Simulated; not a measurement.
# ZnBr2 (model cell, started as rutile): a soft mode frozen in, part 3 of 3

Aim: this structure of ZnBr2 (model cell, started as rutile) is to be tested for unstable modes, and one is followed downhill.

DFT PBEsol, scalar-relativistic, plane waves, PAW.

So far. Step 4 (The mode frozen in, largest atomic shift 0.22 Å): The run ends at a pressure of 0.31 GPa, with forces up to 0.16 eV/Å. Step 5 (Energy along the mode, all amplitudes (two of the runs …): The lowest of the steps tried is at 0.22 Å, 2.56 meV/atom below the parent; the bottom of the well need not coincide with a step. The relaxed cell has a, b, c = 3.632, 7.201, 6.171 Å (conventional setting).

The structure was built from a prototype and need not be the compound's stable phase.

## Step 7: Modes of the new phase

A relaxed structure may still be a saddle point, so its zone-centre modes are computed. The response to a homogeneous field gives the Born charges and the dielectric tensor, and its change with displacement the Raman tensors.

input.yaml

```yaml
crystal:
  lattice:
    - [6.1712977891, 0.0, 0.0]
    - [0.0, 7.2007180118, 0.0]
    - [0.0, 0.0, 3.6324093567]
  atoms:
    - { symbol: Zn, position: [-0.0544185754, -0.0645284854, 0.0] }
    - { symbol: Zn, position: [0.4455814246, 0.5645284854, 0.5] }
    - { symbol: Br, position: [0.2994539902, 0.3731001867, 0.0] }
    - { symbol: Br, position: [0.7499299998, 0.638485532, 0.0] }
    - { symbol: Br, position: [0.7994539902, 0.1268998133, 0.5] }
    - { symbol: Br, position: [0.2499299998, 0.861514468, 0.5] }
kpoints:
  mp_grid: { grid: [4, 4, 6] }
hamiltonian:
  xc: pbesol
scf:
  occupations: { method: fixed }
output:
  eigenvalues: true
phonons:
  method: dfpt
  dielectric: true
  rigid_motions: translations
  raman: true
```

Started as:

```sh
$ dft run input.yaml --threads 8 --pin off --max-ram 14336MiB --backend cpu --events-out ev --progress --plain --runs-dir out
```

Numbers of over 12 decimals in the logs are rounded to 6 here.

The log of the run:

```text
[...]
Crystal: 6 atoms, lattice volume = 161.416 Å³
Basis set: ecut = 420 eV, 3093 PW (Γ), exchange–correlation on 96×100×60 points (8 copies of the dense FFT grid, shifted against one another)
Bands: 32, of which v1, the nominal top of the filled ones, is band 26 counted from 1 (25 counted from 0)
Symmetry: 4 space group operations
k-points: 52 of 96 (irreducible under 1 space group operation, time reversal used)
[...]
SCF iter   1: F=—  HF=-17512.321023 eV  |F-HF|=—  |Δ(HF+E_count)|=         —  Δρ=3.12e-3  dr2=1.51e-2  ethr=1.77e-3  ⟨swp⟩=6.6  Hψ=7733  notcnv=0  defer=207
[...]
SCF iter  10: F=-17512.317331 eV  HF=-17512.317331 eV  |F-HF|=2.91e-11  |Δ(HF+E_count)|=  2.55e-10  Δρ=9.74e-8  dr2=1.70e-11  ethr=1.00e-12  ⟨swp⟩=15.2  Hψ=12661  notcnv=0
SCF 1 converged in 10 iterations: F = -17512.317331 eV  dr2 = 1.70e-11
[...]
Bands: 27, of which v1, the nominal top of the filled ones, is band 26 counted from 1 (25 counted from 0)
k-points: 45
[...]
Eigensolver: Dense (45 Hₖ)
SCF iter   1: F=—  HF=-17512.284010 eV  |F-HF|=—  |Δ(HF+E_count)|=         —  Δρ=2.17e-4  dr2=2.90e-5  ethr=1.00e-1
[...]
SCF iter   7: F=-17512.284028 eV  HF=-17512.284028 eV  |F-HF|=9.46e-11  |Δ(HF+E_count)|=   1.01e-9  Δρ=1.47e-7  dr2=5.15e-11  ethr=1.32e-12
SCF 1 converged in 7 iterations: F = -17512.284028 eV  dr2 = 5.15e-11
[...]
SCF converged after 10 iterations
Free energy (F): -17512.317331 eV
[...]
Internal energy: -17512.317331 eV  (E = F + TS)
E sigma→0 (E₀):  -17512.317331 eV
Fermi energy:    3.042967 eV
[...]
--- Band table (eV; the first three rows and the last of 52) ---
  k-point 0: bands = [... 22 lower, 2.6262, 2.8858, 2.9314, 2.9641, 5.5741, 7.6133, 8.4254, 9.3081, ... 2 higher]
  k-point 1: bands = [... 22 lower, 2.0989, 2.3173, 2.6994, 2.9713, 6.3987, 8.1541, 9.0198, 9.1719, ... 2 higher]
  k-point 2: bands = [... 22 lower, 2.0177, 2.2444, 2.3703, 2.8693, 6.5664, 7.6482, 9.1516, 9.5167, ... 2 higher]
  k-point 51: bands = [... 22 lower, 2.2220, 2.2220, 2.5056, 2.5056, 6.4625, 6.4625, 8.9819, 8.9819, ... 2 higher]
[...]
ASR residual: 1.507e-4 → 0.000e0 eV/Å²; symmetrization residual: 8.789e-5 eV/Å²
  ASR residual per site (eV/Å²): 1.03e-4 1.03e-4 1.51e-4 1.38e-4 1.51e-4 1.38e-4
[...]
ε∞ (high-frequency dielectric tensor):
        4.145602     0.000000     0.000000
        0.000000     3.936308     0.000000
        0.000000     0.000000     4.593006
[...]
Born effective charges Z* (e; rows j = field, columns β = displacement):
    site 0:
         2.09651    0.34516    0.00000
        -0.22558    1.93470    0.00000
        -0.00000    0.00000    2.75237
    site 1:
         2.09651   -0.34516   -0.00000
         0.22558    1.93470    0.00000
         0.00000    0.00000    2.75237
    site 2:
        -0.74277   -0.20295   -0.00000
        -0.34451   -0.99881   -0.00000
        -0.00000   -0.00000   -1.46431
    site 3:
        -1.35374   -0.68044   -0.00000
        -0.50046   -0.93589   -0.00000
        -0.00000   -0.00000   -1.28805
    site 4:
        -0.74277    0.20295    0.00000
         0.34451   -0.99881   -0.00000
         0.00000   -0.00000   -1.46431
    site 5:
        -1.35374    0.68044    0.00000
         0.50046   -0.93589   -0.00000
         0.00000   -0.00000   -1.28805
  Z* charge neutrality: 4.495e-3 e pre-enforcement
[...]
optical modes at Γ without the LO–TO term, one row a degenerate level:
      ω (cm⁻¹)  modes    IR ((D/Å)²/amu)  static Raman (Å⁴/amu)  depolarisation
        -15.34      1             0.0000                 0.0426           0.750
         42.94      1             0.0198                 5.0807           0.414
         44.67      1             0.7456                 7.0993           0.750
         61.90      1             0.0529                 5.5766           0.750
         71.85      1             0.0000                 1.8940           0.750
         73.95      1             2.0733                 2.2589           0.367
         82.44      1             0.0068                 3.9212           0.750
        113.36      1             0.0006                53.0520           0.016
        149.82      1             0.0333                 1.1906           0.750
        159.40      1             2.7421                28.1162           0.059
        163.14      1             6.7970                 1.1886           0.750
        164.42      1             0.0000                 1.4117           0.750
        191.91      1             1.7637                 6.1722           0.750
        197.61      1             2.1159                 3.0581           0.750
        219.49      1             0.0182                39.3834           0.006
  optical modes at Γ + LO–TO along q̂ = [1.0000, 0.0000, 0.0000]:
      ω (cm⁻¹)  modes    IR ((D/Å)²/amu)  static Raman (Å⁴/amu)  depolarisation
        -15.34      1             0.0000                 0.0426           0.750
         43.16      1             0.0019                 5.1636           0.379
         44.67      1             0.7456                 7.0993           0.750
         61.90      1             0.0529                 5.5766           0.750
         71.85      1             0.0000                 1.8940           0.750
         82.44      1             0.0068                 3.9212           0.750
         98.63      1             0.7822                 1.8472           0.627
        113.37      1             0.0010                53.7942           0.016
        149.82      1             0.0333                 1.1906           0.750
        163.14      1             6.7970                 1.1886           0.750
        164.42      1             0.0000                 1.4117           0.750
        190.98      1             3.9842                28.2495           0.097
        191.91      1             1.7637                 6.1722           0.750
        197.61      1             2.1159                 3.0581           0.750
        219.78      1             0.0847                44.5424           0.008
  optical modes at Γ + LO–TO along q̂ = [0.0000, 1.0000, 0.0000]:
      ω (cm⁻¹)  modes    IR ((D/Å)²/amu)  static Raman (Å⁴/amu)  depolarisation
        -15.34      1             0.0000                 0.0426           0.750
         42.94      1             0.0198                 5.0807           0.414
         44.67      1             0.7456                 7.0993           0.750
         62.92      1             0.0271                 5.6271           0.750
         71.85      1             0.0000                 1.8940           0.750
         73.95      1             2.0733                 2.2589           0.367
         82.54      1             0.0037                 3.7914           0.750
        113.36      1             0.0006                53.0520           0.016
        150.02      1             0.0099                 1.3425           0.750
        159.40      1             2.7421                28.1162           0.059
[...]
optical modes at Γ + LO–TO along q̂ = [0.0000, 0.0000, 1.0000]:
      ω (cm⁻¹)  modes    IR ((D/Å)²/amu)  static Raman (Å⁴/amu)  depolarisation
[...]
61.90      1             0.0529                 5.5766           0.750
         71.85      1             0.0000                 1.8940           0.750
         73.95      1             2.0733                 2.2589           0.367
         82.44      1             0.0068                 3.9212           0.750
        113.36      1             0.0006                53.0520           0.016
        149.82      1             0.0333                 1.1906           0.750
        159.40      1             2.7421                28.1162           0.059
        164.42      1             0.0000                 1.4117           0.750
        191.91      1             1.7637                 6.1722           0.750
        197.61      1             2.1159                 3.0581           0.750
        217.13      1             7.3258                 0.0003           0.750
        219.49      1             0.0182                39.3834           0.006
```

Wall time 3.3 min (8 threads of Intel Xeon 6975P-C (Granite Rapids), shared host); peak memory 3.3 GiB.

This step gave:

| Property | Result |
| --- | --- |
| sum-rule residual before enforcement | 1.51e-4 eV/Å² |
| miss of the charge sum rule | 0.004495 e |
| estimated error of the dielectric tensor | 0.02245 |
| estimated error of the Born charges | 0.02769 e |
| point group | mm2 |
| highest optical mode at the zone centre (no LO-TO term) | 219.5 cm⁻¹ |
| lowest optical zone-centre mode | -15.34 cm⁻¹ |
| mean high-frequency dielectric constant | 4.225 |
| largest Born charge (third of the trace) | 2.261 e |
| top of the zone-centre spectrum with the field | 226.4 cm⁻¹ |

Without the LO-TO term. Patterns of degenerate modes are one choice out of their space. The modes at Γ (shares of kinetic energy by element, %) (negative means imaginary):

```
mode  frequency (cm⁻¹)  symmetry  Zn %  Br %
   1             -15.3        A2    39    61
   2               0.0  acoustic    29    71
   3               0.0  acoustic    29    71
   4               0.0  acoustic    29    71
   5              42.9        A1    10    90
   6              44.7        B1     9    91
   7              61.9        B2    15    85
   8              71.8        A2     7    93
   9              74.0        A1    55    45
  10              82.4        B2    15    85
  11             113.4        A1    29    71
  12             149.8        B2    58    42
  13             159.4        A1    21    79
  14             163.1        B1    62    38
  15             164.4        A2    55    45
  16             191.9        B2    43    57
  17             197.6        B2    39    61
  18             219.5        A1    56    44
```

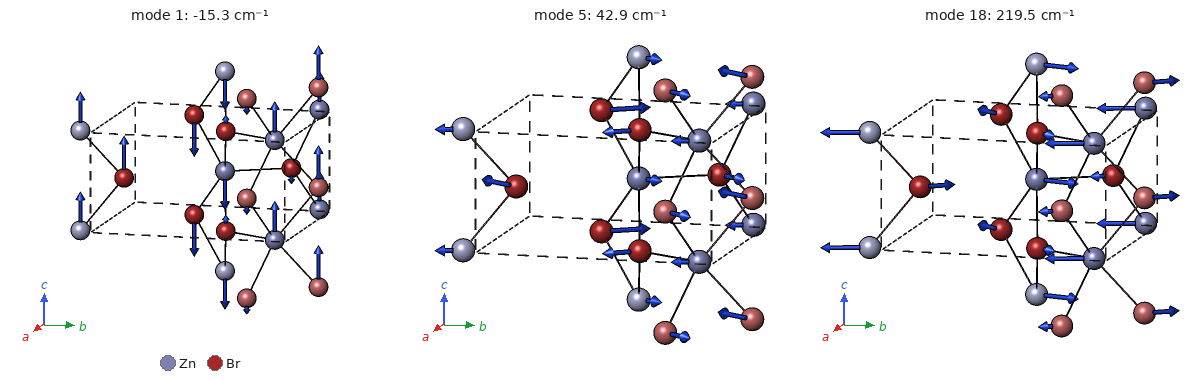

Displacement patterns of modes 1, 5 and 18 at Γ; arrows are exaggerated. Some periodic images of atoms are drawn too.

Optical modes at the zone centre, without and with the macroscopic field of the longitudinal modes; each column is sorted by frequency, so a row need not hold one and the same mode. Modes with and without the field, by row:

```
rank among optical modes  no field (cm⁻¹)  q along (1, 0, 0) (cm⁻¹)  q along (0, 1, 0) (cm⁻¹)  q along (0, 0, 1) (cm⁻¹)
                       1            -15.3                     -15.3                     -15.3                     -15.3
                       2             42.9                      43.2                      42.9                      42.9
                       3             44.7                      44.7                      44.7                      56.3
                       4             61.9                      61.9                      62.9                      61.9
                       5             71.8                      71.8                      71.8                      71.8
                       6               74                      82.4                        74                        74
                       7             82.4                      98.6                      82.5                      82.4
                       8            113.4                     113.4                     113.4                     113.4
                       9            149.8                     149.8                       150                     149.8
                      10            159.4                     163.1                     159.4                     159.4
                      11            163.1                     164.4                     163.1                     164.4
                      12            164.4                       191                     164.4                     191.9
                      13            191.9                     191.9                     194.3                     197.6
                      14            197.6                     197.6                     219.5                     217.1
                      15            219.5                     219.8                     226.4                     219.5
```

Born charge (rows field, columns displacement) (e), principal values of the symmetric part by kind of site:

```
atom  atoms with these values    low  middle   high   mean
 Zn1                        2   1.91    2.12   2.75   2.26
 Br3                        2  -1.46   -1.17  -0.57  -1.07
 Br4                        2  -1.77   -1.29  -0.52  -1.19
```

In full for Br3:

```
-0.74 -0.20  0.00
-0.34 -1.00  0.00
 0.00  0.00 -1.46
```

High-frequency dielectric tensor:

```
4.15 0.00 0.00
0.00 3.94 0.00
0.00 0.00 4.59
```

Transverse modes; imaginary modes are left out. Infrared lines, with heights relative to the strongest:

```
position (cm⁻¹)  relative intensity
             43                 0.3
             45                  11
             62                 0.8
             72                 0.0
             74                  31
             82                 0.1
            113                 0.0
            150                 0.5
            159                  40
            163                 100
            164                 0.0
            192                  26
            198                  31
            220                 0.3
```

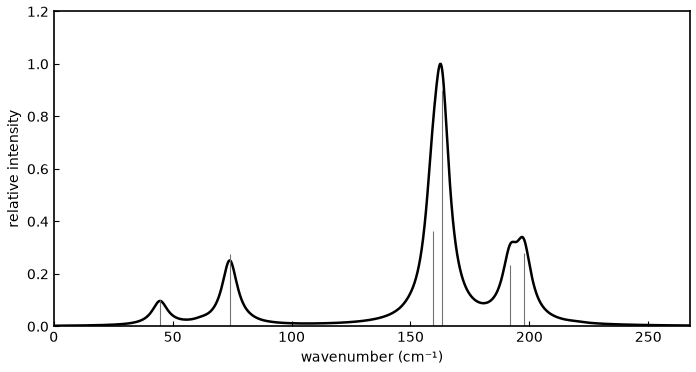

The infrared spectrum, broadened with Lorentzians of width 8 cm⁻¹; bars mark the lines.

Activity x (w_L - w)^4 (n + 1)/w, 532 nm, 300 K; imaginary modes are left out; modes without the macroscopic field alone. Lines of the Raman spectrum (strongest = 100):

```
position (cm⁻¹)  relative intensity
             43                  58
             45                  75
             62                  32
             72                 8.2
             74                 9.2
             82                  13
            113                 100
            150                 1.4
            159                  29
            163                 1.2
            164                 1.4
            192                 4.7
            198                 2.2
            220                  24
```

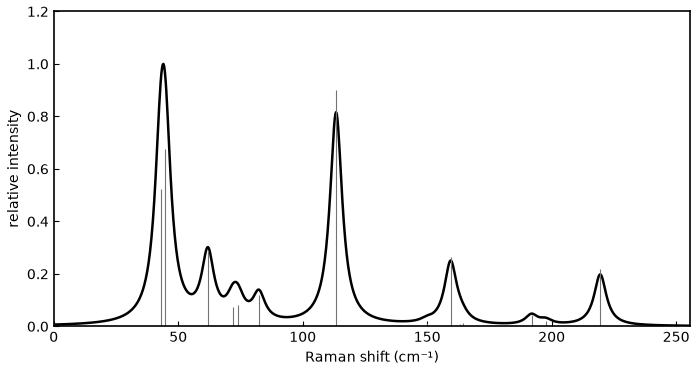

The Raman spectrum, broadened with Lorentzians of width 6 cm⁻¹; bars mark the lines.

Before it was imposed, the acoustic sum rule was missed by 1.5e-4 eV/Å² and the charge sum rule by 0.0045 e. Small misses are needed for a sound result but don't prove that mesh and cutoff are converged. The lowest optical mode is imaginary, 15.3i cm⁻¹, so the energy falls along it.

The log warns of the k mesh: “the force constants stand on the 4×4×6 k-mesh, whose period is 10.93 times the interband length at k = (0.0000, 0.0000, 0.0000), direct gap 2.610 eV, under 14: take them and everything formed from them as unconverged”.

## Step 8: Results

```
unstable mode of the parent                                                      : q = (0, 0, 0), 46i cm⁻¹
depth at the lowest point sampled                                                : 2.56 meV/atom
largest atomic shift at that point                                               : 0.22 Å
space group reached (within 0.01 Å)                                              : Pmn2_1
energy gained over the parent (first relaxation, on the mesh of the frozen mode) : 26.1 meV/atom
volume per atom, phase reached                                                   : 26.9 Å³
gap on the k-mesh, phase reached                                                 : 2.53 eV
lowest optical zone-centre mode, phase reached                                   : -15.3 cm⁻¹
highest optical mode at the zone centre (no LO-TO term), phase reached           : 219 cm⁻¹
```

What this shows: Along this mode the structure falls into Pmn2_1, 26.1 meV/atom below the parent. At the parent's cell the well is 2.556 meV/atom deep on the steps tried, with its lowest point at a shift of 0.22 Å. Relaxing atoms and cell changes the gain by +23.52 meV/atom against the lowest step (energies at zero smearing). Most of the total comes from this relaxation. The new phase still has an imaginary mode at the zone centre of its cell, so it is a saddle point on the way to a lower structure. Of the 6 patterns followed to their end from this parent, this one reaches the lowest energy. Each path keeps the symmetry of its pattern, so a lower phase may lie along a pattern not tried. With the field response the log warns that the k mesh is coarse for the force constants too, so the frequencies may not be converged. The q mesh is too sparse to interpolate, so only the solved wavevectors are given. The program warns that the interpolation holds no quadrupole term, so branches close to Γ can be off in this crystal. The starting cell was built on a prototype and not taken from a measurement, so the phase need not exist.

[Logs are printed without paths, hosts, clocks, repeated set-up lines and the standing remarks that a program may print on its own settings, such as how far it seeks lower states.]

[Hosts, paths, dates, database ids (printed as entryN), source tags and the programs' standing remarks are cut or masked in the printed files.]
